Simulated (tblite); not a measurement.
## Geometry relaxation, with input and output: C6H14O2Si (part 1 of 4)

- system: C6H14O2Si
- method: GFN2-xTB geometry optimisation, gas phase (tblite 0.8.0)

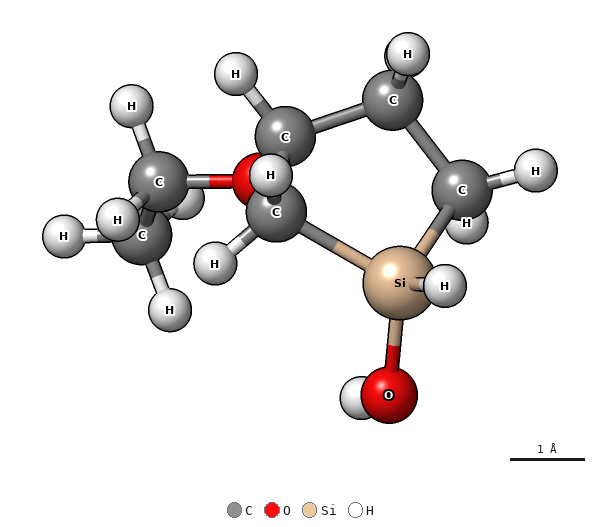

Fig. 1: The input geometry (ball-and-stick view, seen at a tilt). Bond lengths as drawn: C–C 1.51 to 1.55 Å, C–H 1.08 to 1.10 Å, C–O 1.41 to 1.43 Å, C–Si 1.91 to 1.93 Å, H–O 0.97 Å, H–Si 1.49 Å and O–Si 1.66 Å.

**Input**
```
{"job": {"kind": "relax", "xc": "GFN2-xTB", "basis": "xTB"}, "charge": 0, "multiplicity": 1}
C      2.874300     0.509800    -1.238300
C      2.062200    -0.442000    -0.387000
O      0.689400    -0.190600    -0.585800
C     -0.174200    -0.997800     0.210400
C     -1.553900    -1.097200    -0.461300
C     -2.255100     0.276600    -0.370100
Si    -1.763600     0.949900     1.348300
O     -1.181400     2.506900     1.312900
C     -0.372900    -0.369300     1.611400
H      2.604800     0.387100    -2.290200
H      3.936500     0.345400    -1.114600
H      2.631000     1.546900    -0.971700
H      2.289200    -1.477400    -0.654700
H      2.331400    -0.303600     0.673300
H      0.255400    -2.000700     0.311900
H     -1.458200    -1.380000    -1.509800
H     -2.160800    -1.855600     0.035900
H     -3.335200     0.180100    -0.480800
H     -1.869700     0.958600    -1.132300
H     -2.837300     0.784900     2.360900
H     -0.492300     2.682800     0.660300
H      0.519300     0.114600     2.009400
H     -0.743800    -1.102400     2.334400
```

The first line tells a small driver script what to run in tblite; the rest is the geometry in Å.

Command:
```bash
OMP_NUM_THREADS=1 python <driver script> task.json out
```

**Log**
```
step      E/eV     max force
  0    -813.25114    1.022
  1    -813.30486    0.520
  2    -813.34137    0.373
  3    -813.35175    0.300
  4    -813.36311    0.298
  5    -813.37147    0.304
  6    -813.38208    0.232
  7    -813.38850    0.184
  8    -813.39260    0.145
  9    -813.39500    0.103
 10    -813.39699    0.093
 11    -813.39887    0.086
 12    -813.40062    0.097
 13    -813.40209    0.084
 14    -813.40327    0.073
 15    -813.40421    0.060
 16    -813.40493    0.056
 17    -813.40549    0.043
 18    -813.40593    0.053
 19    -813.40629    0.047
 20    -813.40660    0.036
 21    -813.40689    0.037
 22    -813.40720    0.040
 23    -813.40757    0.050
 24    -813.40796    0.042
 25    -813.40831    0.041
 26    -813.40860    0.038
 27    -813.40889    0.040
 28    -813.40924    0.046
 29    -813.40966    0.052
 30    -813.41009    0.046
 31    -813.41049    0.042
 32    -813.41085    0.038
 33    -813.41118    0.039
 34    -813.41147    0.035
 35    -813.41172    0.039
 36    -813.41200    0.038
 37    -813.41234    0.054
 38    -813.41271    0.055
 39    -813.41307    0.038
 40    -813.41346    0.040
 41    -813.41399    0.050
 42    -813.41471    0.067
 43    -813.41547    0.072
 44    -813.41610    0.054
 45    -813.41661    0.046
 46    -813.41714    0.058
 47    -813.41780    0.072
 48    -813.41843    0.061
 49    -813.41889    0.040
 50    -813.41929    0.041
 51    -813.41979    0.061
 52    -813.42039    0.068
 53    -813.42101    0.055
 54    -813.42151    0.041
 55    -813.42192    0.044
 56    -813.42228    0.051
 57    -813.42261    0.040
 58    -813.42287    0.029
 59    -813.42308    0.032
 60    -813.42328    0.047
 61    -813.42350    0.042
 62    -813.42371    0.028
 63    -813.42386    0.025
 64    -813.42398    0.032
 65    -813.42417    0.035
 66    -813.42442    0.037
 67    -813.42472    0.041
 68    -813.42500    0.036
 69    -813.42531    0.052
 70    -813.42570    0.053
 71    -813.42623    0.044
 72    -813.42680    0.046
 73    -813.42732    0.052
 74    -813.42776    0.059
 75    -813.42816    0.044
 76    -813.42847    0.041
 77    -813.42874    0.044
 78    -813.42899    0.036
 79    -813.42938    0.037
 80    -813.42968    0.032
 81    -813.42998    0.032
 82    -813.43018    0.032
 83    -813.43038    0.029
 84    -813.43061    0.032
 85    -813.43083    0.036
 86    -813.43102    0.040
 87    -813.43121    0.038
 88    -813.43144    0.039
 89    -813.43169    0.036
 90    -813.43191    0.034
 91    -813.43209    0.028
 92    -813.43227    0.033
 93    -813.43251    0.042
 94    -813.43284    0.045
 95    -813.43320    0.034
 96    -813.43352    0.036
 97    -813.43379    0.033
 98    -813.43400    0.039
 99    -813.43419    0.033
100    -813.43434    0.028
101    -813.43448    0.026
102    -813.43461    0.032
103    -813.43473    0.029
104    -813.43485    0.023
105    -813.43496    0.024
106    -813.43504    0.019
107    -813.43511    0.017
108    -813.43515    0.012
109    -813.43517    0.011
110    -813.43518    0.007
```

**Trajectory as extended XYZ (Å, eV, eV/Å), 35 of the 111 frames kept, from step=0 to step=110**
```
23
Properties=species:S:1:pos:R:3:forces:R:3 step=0 energy=-813.25114
C     2.8743    0.5098   -1.2383   -0.3620   0.5700  -0.3750
C     2.0622   -0.4420   -0.3870   -0.0930   0.1060   0.2750
O     0.6894   -0.1906   -0.5858   -0.2300  -0.1200   0.0360
C    -0.1742   -0.9978    0.2104   -0.0720   0.1730   0.5270
C    -1.5539   -1.0972   -0.4613   -0.1330   0.6660  -0.2800
C    -2.2551    0.2766   -0.3701    0.1910  -0.0320   0.4900
Si   -1.7636    0.9499    1.3483    0.3260   0.1190   0.0470
O    -1.1814    2.5069    1.3129   -0.1510  -0.7270  -0.1370
C    -0.3729   -0.3693    1.6114   -0.8340   0.5830  -0.0960
H     2.6048    0.3871   -2.2902    0.0990  -0.0620   0.1380
H     3.9365    0.3454   -1.1146    0.0720  -0.0630   0.0540
H     2.6310    1.5469   -0.9717    0.1380  -0.2880   0.0080
H     2.2892   -1.4774   -0.6547    0.0560  -0.2560  -0.0610
H     2.3314   -0.3036    0.6733   -0.0370  -0.0270  -0.0090
H     0.2554   -2.0007    0.3119    0.1360  -0.1660  -0.0900
H    -1.4582   -1.3800   -1.5098    0.1650  -0.1020   0.0000
H    -2.1608   -1.8556    0.0359    0.1570   0.0690   0.1180
H    -3.3352    0.1801   -0.4808    0.1640  -0.0420  -0.2390
H    -1.8697    0.9586   -1.1323   -0.1550  -0.2640  -0.0770
H    -2.8373    0.7849    2.3609    0.3660   0.3600  -0.2540
H    -0.4923    2.6828    0.6603   -0.2870  -0.0470   0.2870
H     0.5193    0.1146    2.0094    0.0930  -0.4110  -0.1210
H    -0.7438   -1.1024    2.3344    0.3920  -0.0390  -0.2410
23
Properties=species:S:1:pos:R:3:forces:R:3 step=3 energy=-813.35175
C     2.8649    0.5219   -1.2468   -0.0360  -0.1160   0.0760
C     2.0567   -0.4391   -0.3827   -0.0430  -0.0520  -0.0290
O     0.6796   -0.1976   -0.5796    0.0030   0.0170   0.0570
C    -0.1828   -0.9911    0.2300   -0.0360  -0.0200  -0.0770
C    -1.5562   -1.0754   -0.4667    0.1000  -0.0780   0.0720
C    -2.2504    0.2812   -0.3519   -0.0390  -0.0040  -0.1160
Si   -1.7561    0.9502    1.3502   -0.1220  -0.1030  -0.0600
O    -1.1908    2.4755    1.3098   -0.0820   0.0920   0.1070
C    -0.4022   -0.3452    1.6114    0.1700  -0.1870  -0.0030
H     2.6076    0.3834   -2.2908   -0.0150  -0.0150  -0.0750
H     3.9311    0.3439   -1.1129   -0.1050  -0.0100   0.0090
H     2.6359    1.5441   -0.9690   -0.0010   0.1020   0.0230
H     2.2912   -1.4843   -0.6561   -0.0160   0.0750   0.0220
H     2.3294   -0.3041    0.6756   -0.0280   0.0050  -0.0060
H     0.2590   -2.0032    0.3094   -0.0870   0.1260   0.0710
H    -1.4471   -1.3832   -1.5094    0.1160   0.0580   0.0610
H    -2.1479   -1.8449    0.0398    0.0850   0.1130   0.0360
H    -3.3238    0.1775   -0.4941    0.0130  -0.0340  -0.0840
H    -1.8794    0.9427   -1.1351   -0.0340  -0.0360  -0.0490
H    -2.8152    0.8104    2.3470    0.0650   0.2920   0.0270
H    -0.5059    2.6813    0.6743   -0.0220   0.0190   0.0330
H     0.5201    0.0881    1.9997    0.0420  -0.1530  -0.0760
H    -0.7223   -1.1050    2.3206    0.0740  -0.0900  -0.0190
23
Properties=species:S:1:pos:R:3:forces:R:3 step=6 energy=-813.38208
C     2.8517    0.5189   -1.2450   -0.0090   0.1240  -0.0650
C     2.0474   -0.4411   -0.3814    0.0220   0.0870   0.0320
O     0.6746   -0.1956   -0.5716    0.0110   0.0910  -0.0950
C    -0.1874   -0.9886    0.2303    0.1110   0.0160  -0.0100
C    -1.5457   -1.0714   -0.4639   -0.0670   0.0090  -0.0830
C    -2.2517    0.2789   -0.3609    0.0240  -0.0510  -0.0770
Si   -1.7604    0.9388    1.3415    0.1360   0.0740   0.0350
O    -1.2072    2.4714    1.3222   -0.0140   0.0210   0.0100
C    -0.3985   -0.3584    1.6094   -0.0330  -0.0090   0.0340
H     2.6065    0.3801   -2.2971   -0.0430   0.0260   0.1000
H     3.9142    0.3397   -1.1096    0.0310  -0.0470   0.0260
H     2.6381    1.5512   -0.9661   -0.0380  -0.1170  -0.0500
H     2.2892   -1.4804   -0.6543   -0.0430  -0.0460  -0.0100
H     2.3238   -0.3040    0.6759   -0.0090   0.0010   0.0090
H     0.2495   -1.9918    0.3190    0.0460  -0.1570  -0.0020
H    -1.4223   -1.3770   -1.5014    0.0480  -0.0370  -0.0650
H    -2.1319   -1.8276    0.0508   -0.0850  -0.1270   0.0660
H    -3.3198    0.1689   -0.5150   -0.0920  -0.0700  -0.0280
H    -1.8873    0.9323   -1.1478    0.0630   0.0970  -0.1070
H    -2.7990    0.8716    2.3498   -0.0990   0.1580   0.1380
H    -0.5201    2.6832    0.6904   -0.0330   0.0440   0.0550
H     0.5329    0.0530    1.9843    0.1290   0.0470   0.0240
H    -0.7015   -1.1252    2.3135   -0.0570  -0.1320   0.0620
23
Properties=species:S:1:pos:R:3:forces:R:3 step=10 energy=-813.39699
C     2.8499    0.5224   -1.2462    0.0160  -0.0400   0.0290
C     2.0455   -0.4346   -0.3812   -0.0190  -0.0230   0.0020
O     0.6732   -0.1878   -0.5745   -0.0170  -0.0510   0.0520
C    -0.1821   -0.9904    0.2284   -0.0330  -0.0450   0.0010
C    -1.5450   -1.0754   -0.4686    0.0330  -0.0320   0.0140
C    -2.2509    0.2776   -0.3729    0.0260  -0.0090   0.0330
Si   -1.7560    0.9379    1.3441   -0.0430  -0.0270  -0.0070
O    -1.2166    2.4743    1.3309    0.0150   0.0090   0.0030
C    -0.3942   -0.3678    1.6153    0.0180  -0.0250  -0.0250
H     2.5977    0.3817   -2.2926   -0.0250   0.0020  -0.0190
H     3.9101    0.3329   -1.1056    0.0280   0.0130  -0.0160
H     2.6318    1.5490   -0.9696   -0.0150   0.0410   0.0010
H     2.2803   -1.4785   -0.6538   -0.0280   0.0310   0.0020
H     2.3198   -0.3024    0.6774   -0.0030   0.0210  -0.0070
H     0.2519   -2.0013    0.3192    0.0310   0.0370  -0.0690
H    -1.4058   -1.3821   -1.5060   -0.0360  -0.0520   0.0190
H    -2.1318   -1.8319    0.0580    0.0100   0.0040  -0.0920
H    -3.3227    0.1562   -0.5285    0.0730   0.0050   0.0080
H    -1.8852    0.9355   -1.1640   -0.0100  -0.0380   0.0530
H    -2.7978    0.9256    2.3642    0.0330   0.0730  -0.0090
H    -0.5289    2.6940    0.7046    0.0110   0.0720   0.0190
H     0.5489    0.0396    1.9805   -0.0650  -0.0070   0.0370
H    -0.6973   -1.1474    2.3136    0.0000   0.0410  -0.0290
23
Properties=species:S:1:pos:R:3:forces:R:3 step=13 energy=-813.40209
C     2.8513    0.5219   -1.2448   -0.0630   0.0190  -0.0120
C     2.0430   -0.4328   -0.3799   -0.0130  -0.0010   0.0200
O     0.6699   -0.1899   -0.5708    0.0070   0.0470  -0.0200
C    -0.1824   -0.9977    0.2291    0.0350   0.0190  -0.0330
C    -1.5422   -1.0810   -0.4713    0.0130  -0.0110   0.0000
C    -2.2451    0.2749   -0.3717    0.0210  -0.0810  -0.0100
Si   -1.7567    0.9367    1.3465    0.0510   0.0140  -0.0520
O    -1.2183    2.4744    1.3343    0.0130   0.0030   0.0060
C    -0.3939   -0.3723    1.6153   -0.0290  -0.0400  -0.0460
H     2.5896    0.3833   -2.2906    0.0290  -0.0130   0.0070
H     3.9137    0.3317   -1.1063   -0.0650   0.0350  -0.0270
H     2.6264    1.5505   -0.9720    0.0420  -0.0230   0.0110
H     2.2716   -1.4754   -0.6536    0.0270  -0.0310   0.0050
H     2.3178   -0.2983    0.6779    0.0030   0.0030   0.0090
H     0.2606   -2.0053    0.3069   -0.0070   0.0150   0.0070
H    -1.4048   -1.3946   -1.5078   -0.0140   0.0180   0.0260
H    -2.1330   -1.8376    0.0471   -0.0160  -0.0220  -0.0170
H    -3.3138    0.1503   -0.5325   -0.0090   0.0100   0.0250
H    -1.8839    0.9326   -1.1635    0.0330  -0.0140   0.0440
H    -2.7928    0.9611    2.3697    0.0130   0.0210  -0.0030
H    -0.5308    2.7120    0.7145    0.0050   0.0370   0.0130
H     0.5465    0.0347    1.9862   -0.0440  -0.0030   0.0120
H    -0.6974   -1.1518    2.3101   -0.0340  -0.0060   0.0330
23
Properties=species:S:1:pos:R:3:forces:R:3 step=16 energy=-813.40493
C     2.8461    0.5222   -1.2446    0.0030   0.0080  -0.0140
C     2.0408   -0.4324   -0.3780    0.0150   0.0110  -0.0140
O     0.6691   -0.1864   -0.5704    0.0030   0.0080  -0.0020
C    -0.1800   -1.0002    0.2257   -0.0140   0.0010   0.0090
C    -1.5394   -1.0870   -0.4722   -0.0270  -0.0180  -0.0110
C    -2.2406    0.2664   -0.3711   -0.0260   0.0340   0.0100
Si   -1.7528    0.9372    1.3428    0.0120   0.0090   0.0130
O    -1.2166    2.4754    1.3365    0.0150   0.0040  -0.0020
C    -0.3967   -0.3788    1.6116   -0.0220   0.0120   0.0390
H     2.5879    0.3825   -2.2901   -0.0100  -0.0080  -0.0200
H     3.9085    0.3354   -1.1103   -0.0120   0.0020  -0.0050
H     2.6278    1.5505   -0.9713   -0.0050   0.0160   0.0150
H     2.2700   -1.4762   -0.6523    0.0130   0.0080   0.0200
H     2.3171   -0.2957    0.6792   -0.0050  -0.0070   0.0030
H     0.2654   -2.0056    0.3004    0.0140  -0.0150   0.0170
H    -1.4064   -1.3999   -1.5074    0.0200   0.0120  -0.0510
H    -2.1353   -1.8439    0.0387    0.0080  -0.0370   0.0380
H    -3.3095    0.1484   -0.5309   -0.0270  -0.0080   0.0140
H    -1.8785    0.9287   -1.1573    0.0430  -0.0120  -0.0090
H    -2.7870    0.9815    2.3705    0.0390  -0.0050  -0.0370
H    -0.5305    2.7269    0.7211    0.0090   0.0210   0.0050
H     0.5384    0.0319    1.9909   -0.0060  -0.0130  -0.0080
H    -0.7024   -1.1539    2.3111   -0.0400  -0.0200  -0.0080
23
Properties=species:S:1:pos:R:3:forces:R:3 step=19 energy=-813.40629
C     2.8434    0.5239   -1.2465    0.0100   0.0020   0.0000
C     2.0407   -0.4309   -0.3781   -0.0120   0.0030   0.0050
O     0.6686   -0.1844   -0.5698   -0.0180  -0.0340   0.0270
C    -0.1804   -1.0015    0.2251   -0.0190  -0.0170   0.0150
C    -1.5410   -1.0916   -0.4740    0.0060   0.0070   0.0070
C    -2.2408    0.2644   -0.3701    0.0030  -0.0100  -0.0060
Si   -1.7488    0.9388    1.3412   -0.0010   0.0050  -0.0160
O    -1.2136    2.4768    1.3374    0.0150   0.0130   0.0000
C    -0.4006   -0.3817    1.6130    0.0090  -0.0150  -0.0100
H     2.5857    0.3814   -2.2920   -0.0210   0.0150  -0.0030
H     3.9049    0.3375   -1.1130    0.0280  -0.0080  -0.0030
H     2.6278    1.5521   -0.9696   -0.0210   0.0090  -0.0120
H     2.2711   -1.4755   -0.6494    0.0020   0.0190   0.0040
H     2.3162   -0.2951    0.6799    0.0010   0.0080  -0.0090
H     0.2690   -2.0065    0.2996   -0.0060   0.0180   0.0140
H    -1.4052   -1.4003   -1.5120   -0.0020   0.0150   0.0180
H    -2.1349   -1.8512    0.0387    0.0310   0.0050  -0.0070
H    -3.3107    0.1470   -0.5283    0.0050   0.0150  -0.0030
H    -1.8707    0.9248   -1.1550   -0.0050  -0.0230  -0.0090
H    -2.7803    0.9907    2.3672   -0.0050  -0.0090   0.0050
H    -0.5288    2.7372    0.7248    0.0170   0.0110  -0.0050
H     0.5339    0.0287    1.9928    0.0100  -0.0250   0.0100
H    -0.7104   -1.1575    2.3107   -0.0260  -0.0040  -0.0210
```

Timing: the GFN2-xTB geometry optimisation behind this (23 atoms in its input) took 1.7 s (wall time) on one thread of Arm Neoverse N1, with a peak memory of 0.18 GiB. The host was shared with other jobs, which can slow a run.
